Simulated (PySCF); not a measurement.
**NMR shielding calculation of C$_{5}$H$_{10}$SSi**

C$_{5}$H$_{10}$SSi, computed with GIAO PBE0/pcSseg-1 NMR shielding, non-relativistic, gas phase (PySCF 2.14.0).

The geometry comes from this level: GFN2-xTB. Figures and captions count atoms from 1; the log counts them from 0 in places.

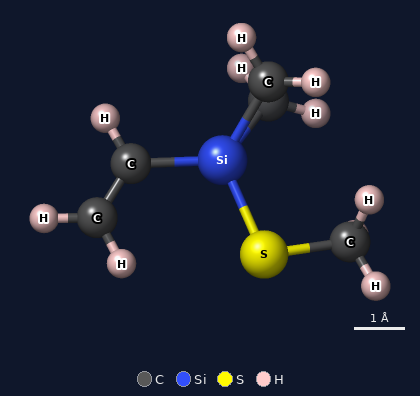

*The structure as given in the input (ball-and-stick view, seen at a tilt).*

Bond lengths as drawn: C–C 1.32 to 1.54 Å, C–H 1.08 to 1.09 Å, C–S 1.82 Å, C–Si 1.86 to 1.89 Å and S–Si 2.15 Å.

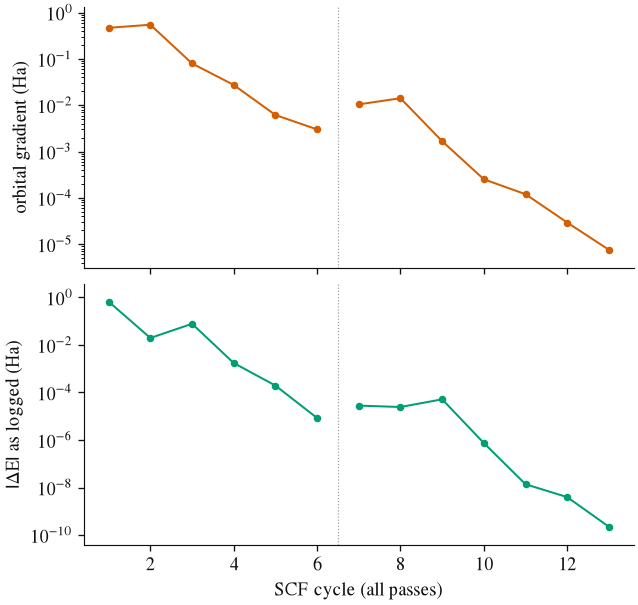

*Convergence of the self-consistent field: orbital gradient and size of the energy change against the SCF cycle. The dotted line marks the change from a coarse to the final integration grid.*

The first 6 cycles use a coarse grid, the final grid takes over at cycle 7, and the field converges after 13 cycles in all.

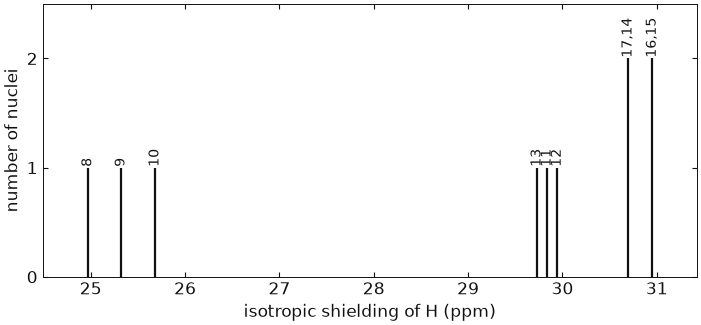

*Isotropic shieldings of the hydrogen nuclei in this fixed geometry, labelled by atom number; shielding grows to the right, so chemical shift grows to the left.*

The least shielded is H8 (25.0 ppm), the most shielded H15 (31.0 ppm).

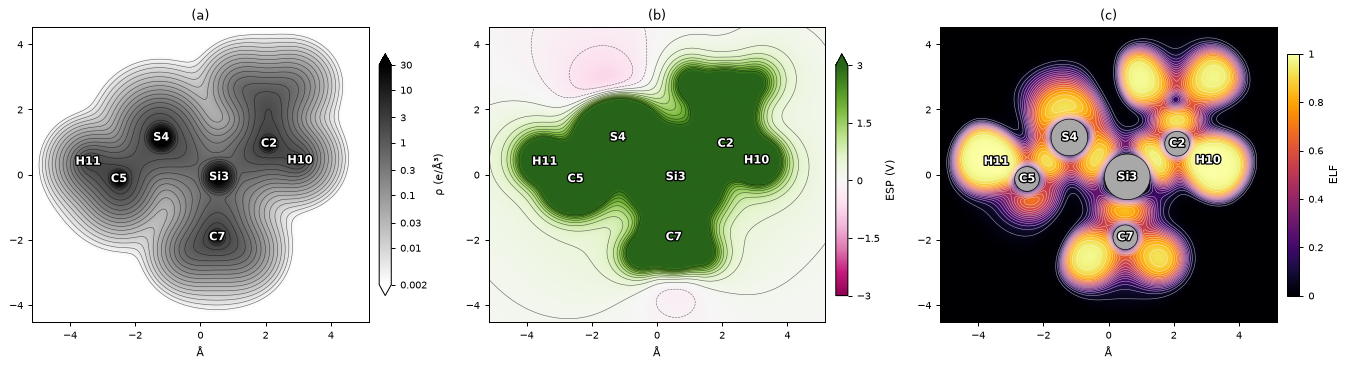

*(a) electron density; (b) electrostatic potential; (c) electron localisation function on the plane of atoms S4, C5 and H11. Grey discs, where drawn, cover atomic cores.*

The section cuts through C, Si, S and H sites. C–Si (1.86 Å): ρ is about 0.96 e/Å³ halfway; the ELF peaks at about 0.95 between the atoms, which marks localised, shared-pair bonding. Si–S (2.15 Å): ρ at the midpoint is about 0.83 e/Å³; the ELF peaks at about 0.95 between the atoms (a covalent bond). C–H (1.08 Å): ρ is about 2 e/Å³ halfway; the ELF climbs to about 1 towards the hydrogen, as it does in any bond to H; a covalent bond by its length.

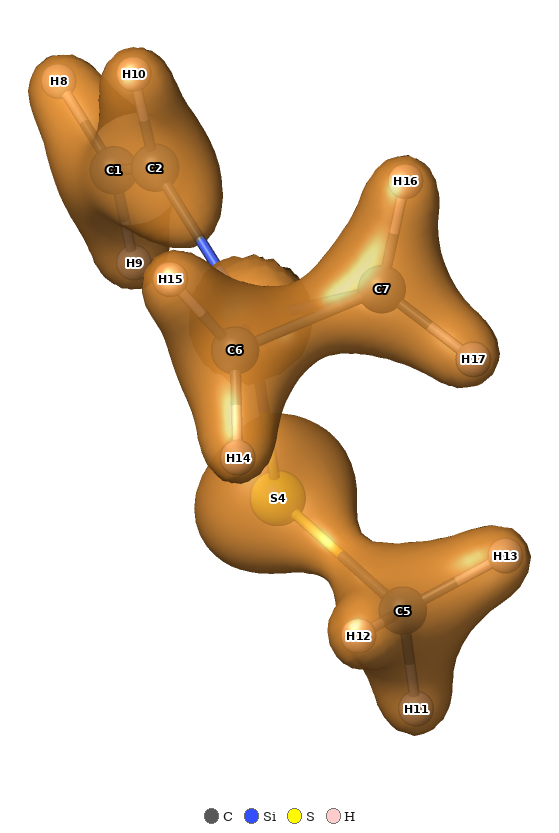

*Isosurface of the electron density at 1 e/Å³ (orange), seen at an oblique angle.*

At this value the surface falls into four separate pieces. It is pinched off along the C–Si (1.86 Å) and Si–S (2.15 Å) contacts. On the grid the lowest density along these lines, outside the cores, is 2.3 e/Å³ (C–C, 1.32 Å), 1.2 e/Å³ (C–S, 1.82 Å), 0.81 e/Å³ (C–Si, 1.86 Å) and 0.65 e/Å³ (Si–S, 2.15 Å).

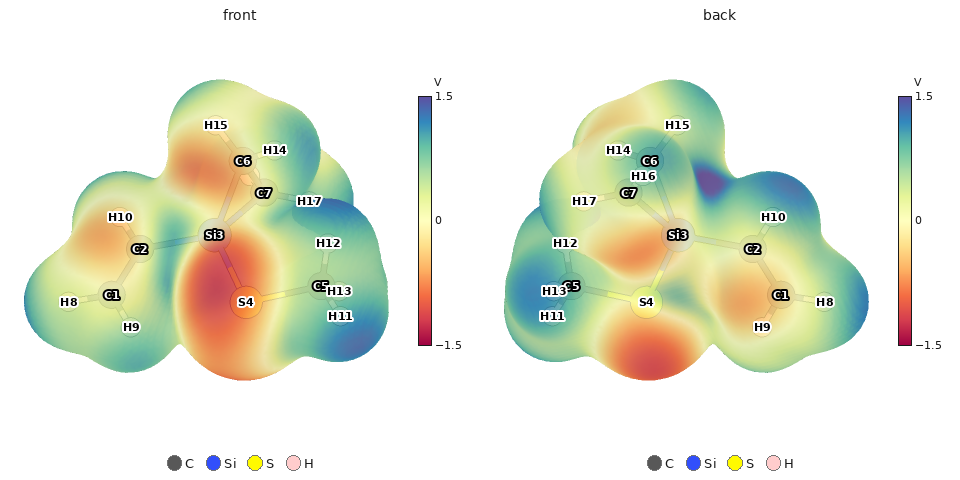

*The molecular electrostatic potential painted on the density surface at 0.004 e/bohr³, seen at a tilt and from behind; red is negative and blue positive.*

Its dipole moment is 0.96 D.

The input and output of the run follow.

## The input
```
{"job": {"kind": "nmr", "xc": "PBE0", "basis": "pcSseg-1"}, "charge": 0, "multiplicity": 1}
C     -2.188091    -2.210754     0.014315
C     -2.039703    -0.897405    -0.066022
Si    -0.391788    -0.035696     0.053805
S      1.194284    -1.456038     0.380986
C      2.663222    -0.419888     0.102664
C     -0.249911     1.735587     0.690618
C     -0.052082     1.594374    -0.833879
H     -3.153215    -2.687532    -0.053619
H     -1.341186    -2.862968     0.153173
H     -2.906052    -0.265867    -0.203801
H      3.523633    -1.040312     0.330350
H      2.640875     0.439441     0.764336
H      2.695872    -0.106488    -0.935721
H      0.615875     2.067843     1.246943
H     -1.135612     2.273478     0.995642
H     -0.817720     2.045934    -1.447486
H      0.934599     1.838320    -1.202212
```

The first line tells a small driver script what to run in PySCF; the rest is the geometry in Å.

Launched with:
```bash
OMP_NUM_THREADS=1 python <driver script> task.json out
```

## Output
```
coarse grid: 14880 points
cycle   1  E = -883.5422680291  dE =  6.668e-01  |g| = 4.688e-01  |ddm| = 3.751e+00
cycle   2  E = -883.5225330794  dE =  1.973e-02  |g| = 5.465e-01  |ddm| = 9.250e-01
cycle   3  E = -883.6006446529  dE = -7.811e-02  |g| = 7.966e-02  |ddm| = 5.636e-01
cycle   4  E = -883.6023834089  dE = -1.739e-03  |g| = 2.739e-02  |ddm| = 1.348e-01
cycle   5  E = -883.6025789827  dE = -1.956e-04  |g| = 6.147e-03  |ddm| = 3.102e-02
cycle   6  E = -883.6025874012  dE = -8.419e-06  |g| = 3.007e-03  |ddm| = 9.163e-03
final grid: 133432 points
cycle   7  E = -883.6469999767  dE = -2.802e-05  |g| = 1.044e-02  |ddm| = 2.856e-02
cycle   8  E = -883.6469754787  dE =  2.450e-05  |g| = 1.417e-02  |ddm| = 2.029e-02
cycle   9  E = -883.6470271018  dE = -5.162e-05  |g| = 1.671e-03  |ddm| = 1.285e-02
cycle  10  E = -883.6470278455  dE = -7.438e-07  |g| = 2.517e-04  |ddm| = 1.652e-03
cycle  11  E = -883.6470278593  dE = -1.371e-08  |g| = 1.200e-04  |ddm| = 4.087e-04
cycle  12  E = -883.6470278632  dE = -3.932e-09  |g| = 2.934e-05  |ddm| = 1.548e-04
cycle  13  E = -883.6470278634  dE = -2.228e-10  |g| = 7.560e-06  |ddm| = 3.451e-05
converged SCF energy = -883.6470278634

GIAO shielding tensors (ppm)
atom      isotropic    diamagn.    paramagn.     s11        s22        s33       span
  0 C       39.101     253.231    -214.130    -95.927     43.479    169.752    265.679
  1 C       48.499     262.147    -213.648    -60.739     41.520    164.717    225.457
  2 Si     415.914     882.515    -466.601    272.591    312.933    662.218    389.627
  3 S      760.096    1060.174    -300.078    621.523    623.630   1035.136    413.613
  4 C      175.661     251.585     -75.923    165.014    169.628    192.342     27.328
  5 C      187.048     258.687     -71.639    170.149    190.908    200.089     29.941
  6 C      187.131     258.283     -71.153    168.255    192.869    200.268     32.013
  7 H       24.968      27.516      -2.549     21.491     24.408     29.004      7.512
  8 H       25.320      31.970      -6.650     21.484     23.162     31.314      9.830
  9 H       25.679      31.031      -5.352     23.995     24.131     28.912      4.916
 10 H       29.835      29.019       0.816     23.456     26.842     39.207     15.751
 11 H       29.943      31.641      -1.699     23.750     28.933     37.145     13.395
 12 H       29.728      31.286      -1.558     24.311     27.525     37.349     13.037
 13 H       30.704      32.935      -2.231     25.488     28.814     37.810     12.322
 14 H       30.951      32.217      -1.266     25.748     27.316     39.790     14.042
 15 H       30.949      32.351      -1.401     25.724     27.214     39.910     14.185
 16 H       30.682      33.396      -2.714     25.474     28.997     37.576     12.102
```

## Summary

| quantity | value |
| --- | --- |
| outcome | converged |
| total energy | −883.647028 hartree |
| HOMO | −6.21 eV |
| LUMO | −0.58 eV |
| dipole moment | 0.96 D |
| isotropic shielding, C | 39.1 to 187.1 ppm |
| isotropic shielding, Si | 415.9 ppm |
| isotropic shielding, S | 760.1 ppm |
| isotropic shielding, H | 25.0 to 31.0 ppm |
| hardware | 1 CPU thread, shared host |
| wall time | 93 s |
| peak memory | 0.88 GiB |

Hardware used: one thread of Intel Xeon at 2.5 GHz. The machine was shared with other jobs.
